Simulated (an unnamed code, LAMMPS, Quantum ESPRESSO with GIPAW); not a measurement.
# NMR parameters of a model of silicate glass, Si5K10O15, part 2 of 3

LAMMPS, the unnamed code and Quantum ESPRESSO with GIPAW; PBE.

So far: Melt and quench; Relaxing the model.

### 2. Relaxing the model (continued)

Level of this step: DFT, PBE, plane waves, PAW, scalar-relativistic, relaxation; PAW set soft_1 (unnamed code).

The steps of the relaxation (22 of 40):

```
step  energy less that of the first step (eV)  largest force component (eV/Å)  pressure (GPa)  volume (Å³)
   1                                   0.0000                          2.5246            7.18       486.65
   3                                  -1.9612                          0.4454            0.54       511.32
   5                                  -2.2349                          0.2063           -0.20       523.48
   7                                  -2.3247                          0.1874            0.08       524.41
   8                                  -2.3666                          0.1311           -0.07       524.32
  10                                  -2.4400                          0.2591           -0.21       523.79
  12                                  -2.5253                          0.1508            0.01       524.24
  14                                  -2.5806                          0.1822           -0.15       525.70
  16                                  -2.6721                          0.1427            0.06       524.77
  18                                  -2.6994                          0.2440            0.19       523.93
  20                                  -2.7332                          0.1555           -0.06       524.18
  21                                  -2.7406                          0.1073           -0.04       523.38
  23                                  -2.7589                          0.0916            0.02       522.50
  25                                  -2.7637                          0.1709           -0.08       521.59
 27*                                  -2.9674                          0.0284            0.52       522.25
  29                                  -3.0380                          0.2305           -0.09       532.14
  31                                  -3.0727                          0.2751            0.08       528.24
  33                                  -3.0823                          0.1065           -0.13       530.12
  34                                  -3.0838                          0.0985           -0.11       529.86
  36                                  -3.0911                          0.0370            0.03       529.11
  38                                  -3.0917                          0.0416            0.00       529.77
 40*                                  -3.1342                          0.0215            0.09       529.25
```

Relaxation steps marked * repeat the geometry before them on a plane-wave basis chosen anew for their cell, so energy and pressure can jump there. Other such steps can lie between the rows shown. Relaxation step 35 was tried and not accepted.

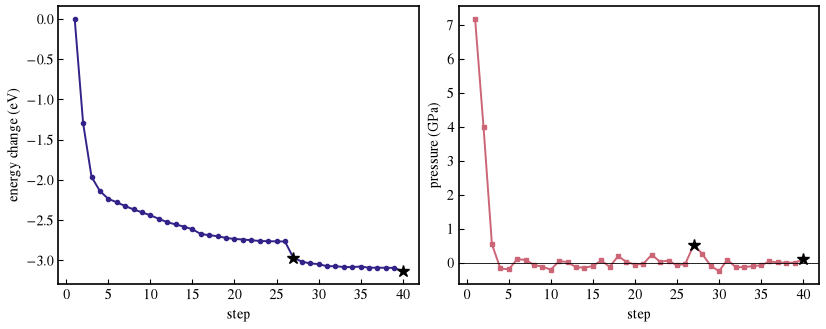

Energy and pressure along the relaxation. Stars mark steps on a basis chosen anew.

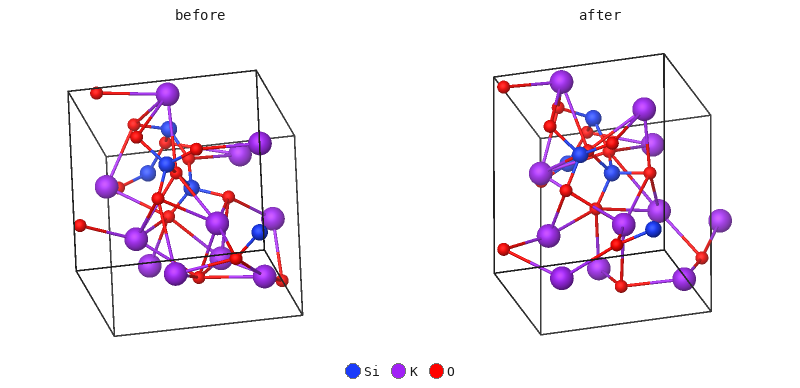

Before and after, at one scale.

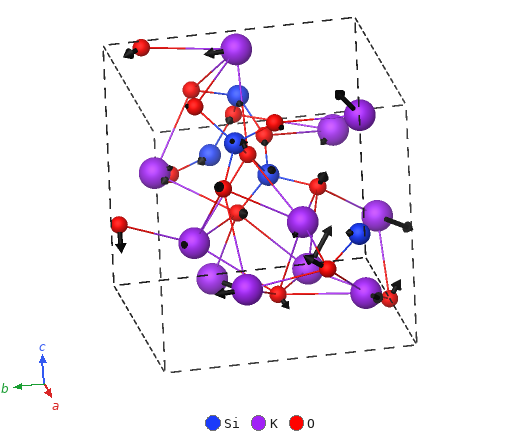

Displacements in the relaxation, scaled, measured against the changing cell; the longest in the cell stands for 2.16 Å. Some periodic images of atoms are drawn too.

```
     cell as run  before  after   change
           a (Å)   7.866  8.628   +9.7 %
           b (Å)   7.866  7.089   -9.9 %
           c (Å)   7.866  8.728  +11.0 %
           α (°)   90.00  94.12   +4.6 %
           β (°)   90.00  84.48   -6.1 %
           γ (°)   90.00  93.37   +3.7 %
volume (Å³/atom)   16.22  17.64   +8.8 %
```

The atoms that moved most (Å, as changes of fractional coordinates times the final cell):

```
atom      dx      dy      dz  length
 K12   1.885  -1.060  -0.010   2.163
 K14   0.774   1.040   1.409   1.915
 K11  -0.241  -1.021   1.551   1.873
  K6  -0.234  -1.098  -0.613   1.279
 O21  -0.922   0.797   0.329   1.262
 O19   0.319   0.012  -1.064   1.111
  K8   1.027  -0.337   0.108   1.086
 K13  -0.280   0.990  -0.158   1.041
```

Final coordinates:

```xyz
30
Lattice="8.6152 -0.2220 0.4146 -0.2220 7.0803 -0.2754 0.4146 -0.2754 8.7134" Properties=species:S:1:pos:R:3 pbc="T T T"
Si    0.2076    0.4551    1.0289
Si    1.2167    3.5489    5.0212
Si    7.8880    5.3262    7.2736
Si    4.2202    2.8204    5.2304
Si    5.3215    3.7000    8.1386
K     6.9705    4.0601    2.2002
K     3.3048    5.4051    2.4470
K     5.4696    0.2510    0.7413
K     7.7171    1.7293    7.6139
K     2.7123    2.1490    2.3467
K     6.8222    1.4198    4.3524
K     9.2032   -0.6578    4.5488
K     1.4232    4.5797   -0.1862
K     2.3635    1.0156    7.1445
K     4.6219    5.8592    5.7154
O     7.0687    6.3077    6.3143
O     4.3445    4.9567    8.3943
O     0.1780    6.4082    7.9492
O     1.3889    6.9374    1.3423
O     0.4025    4.5962    6.0956
O     0.3324    2.0300    0.5795
O     4.8394    2.7638    0.4871
O     5.2132    3.0916    6.5741
O     2.7528    3.4994    5.7583
O     6.9406    4.2889    8.1807
O     4.8181    3.6642    3.9841
O     1.2961    4.2164    3.5615
O     7.5220   -0.1431    2.3701
O     0.5838    2.0727    5.1265
O     4.0890    1.2175    4.9976
```

### 3. Field gradients

Nuclei with spin above ½ feel the field gradient, which sets the width and offset of their lines. It is a ground-state property, so one SCF run gives it.

This step: DFT, PBE, plane waves, PAW, scalar-relativistic, field gradients; PAW set soft_1, on the relaxed atoms.

input.yaml reads:

```yaml
crystal:
  lattice:
    - [8.61516055, -0.2220088, 0.41455674]
    - [-0.2220088, 7.08033129, -0.27540884]
    - [0.41455674, -0.27540884, 8.71342577]
  atoms:
    - { symbol: Si, position: [0.02014465, 0.06954795, 0.11931783] }
    - { symbol: Si, position: [0.12659212, 0.52803283, 0.5869268] }
[... 22 atom lines left out ...]
    - { symbol: O, position: [0.77838206, 0.66605282, 0.92288648] }
    - { symbol: O, position: [0.55191117, 0.55226404, 0.44843238] }
    - { symbol: O, position: [0.14605846, 0.61646974, 0.42127343] }
    - { symbol: O, position: [0.86237677, 0.01583908, 0.23147678] }
    - { symbol: O, position: [0.0472586, 0.31740995, 0.59613402] }
    - { symbol: O, position: [0.4531034, 0.20788816, 0.5585621] }
  symmetry: { detect: false }
kpoints:
  mp_grid: { grid: [2, 2, 2] }
scf:
  occupations: { method: fixed }
hamiltonian:
  xc: pbe
  pseudopotentials: { kind: paw, frozen_core: stored, paw: { folder: soft_1 } }
output:
  forces: true
  stress: true
  efg: { quadrupole_moments_barn: { K: 0.0603, O: -0.02558 } }
  write_density: true
  write_potential: true
  elf: true
  volumetric_format: npy
```

The run is started by

```
dft run input.yaml --threads 4 --pin off --max-ram 14336MiB --backend cpu --events-out ev --progress --plain --runs-dir out
```

Numbers of over 12 decimals in the logs are rounded to 6 here.

Output:

```text
[... set-up, SCF cycles and energies left out ...]
--- PAW observables at the nuclei: V_zz in 10²¹ V/m², potentials from the cell's mean, atoms counted from 1 ---
  atom   1  Si V_zz =    +5.068516   η = 0.0376   by run symmetry: not_imposed
            electrostatic potential = -1356.502094 V   contact ρ = none
  atom   2  Si V_zz =    -4.953921   η = 0.5643   by run symmetry: not_imposed
            electrostatic potential = -1355.926211 V   contact ρ = none
  atom   3  Si V_zz =    -3.294014   η = 0.1181   by run symmetry: not_imposed
            electrostatic potential = -1355.184414 V   contact ρ = none
  atom   4  Si V_zz =    -3.934385   η = 0.7664   by run symmetry: not_imposed
            electrostatic potential = -1355.945022 V   contact ρ = none
  atom   5  Si V_zz =    -4.572808   η = 0.7327   by run symmetry: not_imposed
            electrostatic potential = -1355.887571 V   contact ρ = none
  atom   6  K  V_zz =    +0.981077   η = 0.2843   by run symmetry: not_imposed   C_q = +1.4305 MHz
            electrostatic potential = -2063.789146 V   contact ρ = none
  atom   7  K  V_zz =    +4.313583   η = 0.5627   by run symmetry: not_imposed   C_q = +6.2894 MHz
            electrostatic potential = -2063.872081 V   contact ρ = none
  atom   8  K  V_zz =    +5.614610   η = 0.3018   by run symmetry: not_imposed   C_q = +8.1864 MHz
            electrostatic potential = -2063.998404 V   contact ρ = none
  atom   9  K  V_zz =    -2.220236   η = 0.6744   by run symmetry: not_imposed   C_q = -3.2372 MHz
            electrostatic potential = -2064.624956 V   contact ρ = none
  atom  10  K  V_zz =    -2.584552   η = 0.8894   by run symmetry: not_imposed   C_q = -3.7684 MHz
            electrostatic potential = -2064.434897 V   contact ρ = none
  atom  11  K  V_zz =    +3.610343   η = 0.4314   by run symmetry: not_imposed   C_q = +5.2641 MHz
            electrostatic potential = -2064.087535 V   contact ρ = none
  atom  12  K  V_zz =    +3.957735   η = 0.4406   by run symmetry: not_imposed   C_q = +5.7706 MHz
            electrostatic potential = -2064.766908 V   contact ρ = none
  atom  13  K  V_zz =    +1.717461   η = 0.8708   by run symmetry: not_imposed   C_q = +2.5041 MHz
            electrostatic potential = -2064.301587 V   contact ρ = none
  atom  14  K  V_zz =    -4.388036   η = 0.1916   by run symmetry: not_imposed   C_q = -6.3980 MHz
            electrostatic potential = -2063.815892 V   contact ρ = none
  atom  15  K  V_zz =    +2.011005   η = 0.4943   by run symmetry: not_imposed   C_q = +2.9321 MHz
            electrostatic potential = -2064.296386 V   contact ρ = none
  atom  16  O  V_zz =    +4.866213   η = 0.4117   by run symmetry: not_imposed   C_q = -3.0099 MHz
            electrostatic potential = -620.550062 V   contact ρ = none
  atom  17  O  V_zz =    +4.493819   η = 0.2944   by run symmetry: not_imposed   C_q = -2.7795 MHz
            electrostatic potential = -620.730994 V   contact ρ = none
  atom  18  O  V_zz =    +9.010918   η = 0.1475   by run symmetry: not_imposed   C_q = -5.5734 MHz
            electrostatic potential = -619.424333 V   contact ρ = none
  atom  19  O  V_zz =    +4.802583   η = 0.1657   by run symmetry: not_imposed   C_q = -2.9705 MHz
            electrostatic potential = -621.127931 V   contact ρ = none
  atom  20  O  V_zz =    +9.884891   η = 0.0411   by run symmetry: not_imposed   C_q = -6.1140 MHz
            electrostatic potential = -619.119377 V   contact ρ = none
  atom  21  O  V_zz =    +4.958538   η = 0.1518   by run symmetry: not_imposed   C_q = -3.0670 MHz
            electrostatic potential = -621.027826 V   contact ρ = none
  atom  22  O  V_zz =    +4.167681   η = 0.3149   by run symmetry: not_imposed   C_q = -2.5778 MHz
            electrostatic potential = -620.750519 V   contact ρ = none
  atom  23  O  V_zz =    +9.123524   η = 0.2895   by run symmetry: not_imposed   C_q = -5.6431 MHz
            electrostatic potential = -619.458420 V   contact ρ = none
  atom  24  O  V_zz =    +7.949499   η = 0.4297   by run symmetry: not_imposed   C_q = -4.9169 MHz
            electrostatic potential = -619.415754 V   contact ρ = none
  atom  25  O  V_zz =    +8.640762   η = 0.2992   by run symmetry: not_imposed   C_q = -5.3445 MHz
            electrostatic potential = -619.178089 V   contact ρ = none
  atom  26  O  V_zz =    +4.780777   η = 0.2397   by run symmetry: not_imposed   C_q = -2.9570 MHz
            electrostatic potential = -620.822914 V   contact ρ = none
  atom  27  O  V_zz =    +4.546133   η = 0.2194   by run symmetry: not_imposed   C_q = -2.8119 MHz
            electrostatic potential = -620.917009 V   contact ρ = none
  atom  28  O  V_zz =    +5.147191   η = 0.0406   by run symmetry: not_imposed   C_q = -3.1836 MHz
            electrostatic potential = -620.955679 V   contact ρ = none
  atom  29  O  V_zz =    +4.411942   η = 0.1014   by run symmetry: not_imposed   C_q = -2.7289 MHz
            electrostatic potential = -620.918234 V   contact ρ = none
  atom  30  O  V_zz =    +5.001335   η = 0.0750   by run symmetry: not_imposed   C_q = -3.0934 MHz
            electrostatic potential = -620.701230 V   contact ρ = none
--- Band table (eV; the first three rows and the last of 8) ---
[...]
```

The job ended after 13 s (4 threads of Arm Neoverse V2, shared host; peak memory 1.7 GiB; 52 s of CPU time).

The largest coupling is 8.2 MHz, on K8 (K[6]).

### 4. The SCF step for GIPAW

The magnetic response is built on the occupied wave functions of its own program, converged tightly since errors pass straight into the currents. One k-point at (¼, ¼, ¼) stands for the zone, which converges faster than Γ at the same cost.

A patched development version of Quantum ESPRESSO. The PAW files were made with ld1.x from the pslibrary 1.0.0 recipes, with GIPAW reconstruction switched on.

scf.in reads:

```
&control
  calculation = 'scf'
  prefix = 'x'
  outdir = './tmp/'
  pseudo_dir = './'
/
&system
  ibrav = 0
  nat = 30
  ntyp = 3
  ecutwfc = 50
  ecutrho = 330
  nbnd = 100
  nosym = .true.
/
&electrons
  conv_thr = 1.0d-09
  mixing_beta = 0.7
  electron_maxstep = 100
/
ATOMIC_SPECIES
  Si 28.085 Si.pbe-n-kjpaw_psl.1.0.0-gipaw.UPF
  K 39.098 K.pbe-spn-kjpaw_psl.1.0.0-gipaw.UPF
  O 15.999 O.pbe-n-kjpaw_psl.1.0.0-gipaw.UPF
CELL_PARAMETERS angstrom
  8.61516055 -0.22200880 0.41455674
  -0.22200880 7.08033129 -0.27540884
  0.41455674 -0.27540884 8.71342577
ATOMIC_POSITIONS crystal
  Si 0.02014465 0.06954795 0.11931783
  Si 0.12659212 0.52803283 0.58692680
  Si 0.89717299 0.81219582 0.81773905
  Si 0.47262656 0.43617085 0.59156506
  Si 0.58808502 0.57697145 0.92428884
  K 0.81355410 0.60800768 0.23301772
  K 0.39006346 0.78679900 0.28714040
  K 0.63363585 0.05752951 0.05674633
  K 0.86305462 0.30407258 0.84235680
  K 0.31042992 0.32355014 0.26477225
  K 0.77552028 0.24314090 0.47028903
  K 1.04451274 -0.04182593 0.47103365
  K 0.18246346 0.65217552 -0.00944102
  K 0.23986264 0.18263422 0.81430490
  K 0.52721189 0.86966453 0.65833340
  O 0.81037365 0.94413638 0.71594950
  O 0.47726628 0.75254313 0.96445894
  O -0.00040306 0.94170031 0.94208146
  O 0.17827080 0.99229031 0.17693188
  O 0.02956917 0.67806704 0.71958923
  O 0.04253421 0.29091091 0.07368061
  O 0.57027890 0.40986044 0.04172821
  O 0.58188092 0.48375603 0.74208806
  O 0.30125639 0.52948360 0.66326088
  O 0.77838206 0.66605282 0.92288648
  O 0.55191117 0.55226404 0.44843238
  O 0.14605846 0.61646974 0.42127343
  O 0.86237677 0.01583908 0.23147678
  O 0.04725860 0.31740995 0.59613402
  O 0.45310340 0.20788816 0.55856210
K_POINTS crystal
  1
  0.25 0.25 0.25 1
```

The run is started by

```
mpirun -np 4 pw.x -in scf.in > scf.out
```

Output:

```text
bravais-lattice index     =            0
     lattice parameter (alat)  =      16.3045  a.u.
     unit-cell volume          =    3571.5842 (a.u.)^3
     number of atoms/cell      =           30
     number of atomic types    =            3
     number of electrons       =       200.00
     number of Kohn-Sham states=          100
     kinetic-energy cutoff     =      50.0000  Ry
     charge density cutoff     =     330.0000  Ry
     scf convergence threshold =      1.0E-09
     mixing beta               =       0.7000
     number of iterations used =            8  plain     mixing
     Exchange-correlation= SLA-PW-PBX-PBC
                           (   1   4   3   4   0   0   0)
[...]
Si                4.00    28.08500     Si( 1.00)
     K                 9.00    39.09800     K ( 1.00)
     O                 6.00    15.99900     O ( 1.00)

     No symmetry found
[...]
number of k points=     1
[...]
Dense  grid:   361531 G-vectors     FFT dimensions: (  96,  80,  96)

     Smooth grid:   170565 G-vectors     FFT dimensions: (  75,  64,  75)

     Check: negative core charge=   -0.000003

     Initial potential from superposition of free atoms

     starting charge     199.8089, renormalised to     200.0000
     Starting wfcs are  160 randomized atomic wfcs

     Self-consistent Calculation

     iteration #  1     ecut=    50.00 Ry     beta= 0.70
     Davidson diagonalization with overlap
     ethr =  1.00E-02,  avg # of iterations =  2.0

     total energy              =   -1985.44173994 Ry
     estimated scf accuracy    <       9.26515973 Ry

     iteration #  2     ecut=    50.00 Ry     beta= 0.70
     Davidson diagonalization with overlap
     ethr =  4.63E-03,  avg # of iterations =  6.0

     total energy              =   -1989.28232602 Ry
     estimated scf accuracy    <      12.83663300 Ry

     iteration #  3     ecut=    50.00 Ry     beta= 0.70
     Davidson diagonalization with overlap
     ethr =  4.63E-03,  avg # of iterations = 10.0

     total energy              =   -1990.82921883 Ry
     estimated scf accuracy    <       0.88032562 Ry

     iteration #  4     ecut=    50.00 Ry     beta= 0.70
     Davidson diagonalization with overlap
     ethr =  4.40E-04,  avg # of iterations =  5.0

     total energy              =   -1991.47153666 Ry
     estimated scf accuracy    <       0.08923908 Ry

     iteration #  5     ecut=    50.00 Ry     beta= 0.70
     Davidson diagonalization with overlap
     ethr =  4.46E-05,  avg # of iterations =  5.0

     total energy              =   -1991.49577860 Ry
     estimated scf accuracy    <       0.02562172 Ry

     iteration #  6     ecut=    50.00 Ry     beta= 0.70
     Davidson diagonalization with overlap
     ethr =  1.28E-05,  avg # of iterations =  6.0

     total energy              =   -1991.49919249 Ry
     estimated scf accuracy    <       0.00548390 Ry

[...]
total energy              =   -1991.50133816 Ry
[...]
iteration # 22     ecut=    50.00 Ry     beta= 0.70
     Davidson diagonalization with overlap
     ethr =  2.83E-12,  avg # of iterations =  6.0

     total energy              =   -1991.50133816 Ry
     estimated scf accuracy    <          8.6E-09 Ry

     iteration # 23     ecut=    50.00 Ry     beta= 0.70
     Davidson diagonalization with overlap
     ethr =  2.83E-12,  avg # of iterations =  1.0

     total energy              =   -1991.50133816 Ry
     estimated scf accuracy    <          6.9E-09 Ry

     iteration # 24     ecut=    50.00 Ry     beta= 0.70
     Davidson diagonalization with overlap
     ethr =  2.83E-12,  avg # of iterations =  6.0

     End of self-consistent calculation
     [one-electron energies left out]

!    total energy              =   -1991.50133816 Ry
     total all-electron energy =    -17203.321059 Ry
     estimated scf accuracy    <          3.8E-10 Ry

     The total energy is the sum of the following terms:
     one-electron contribution =    -457.83349935 Ry
     hartree contribution      =     329.92654680 Ry
     xc contribution           =    -258.14391883 Ry
     ewald contribution        =    -729.73860820 Ry
     one-center paw contrib.   =    -875.71185859 Ry

     convergence has been achieved in  24 iterations
[...]
JOB DONE.
```

(Continued in part 3 of 3.)

[Banner, clock, file and message-heading lines were taken out of the pw.x and gipaw.x logs.]

[Logs are printed without paths, hosts, clocks, repeated set-up lines and the standing remarks that a program may print on its own settings, such as how far it seeks lower states.]

[Hosts, paths, dates, database ids (printed as entryN), source tags and the programs' standing remarks are cut or masked in the printed files.]

[Where a shifted k mesh is named, it is that of the shielding runs; field gradients and relaxations by the unnamed code can have run on the unshifted mesh.]

[This study's Quantum ESPRESSO runs used a patched development version (8.0dev).]
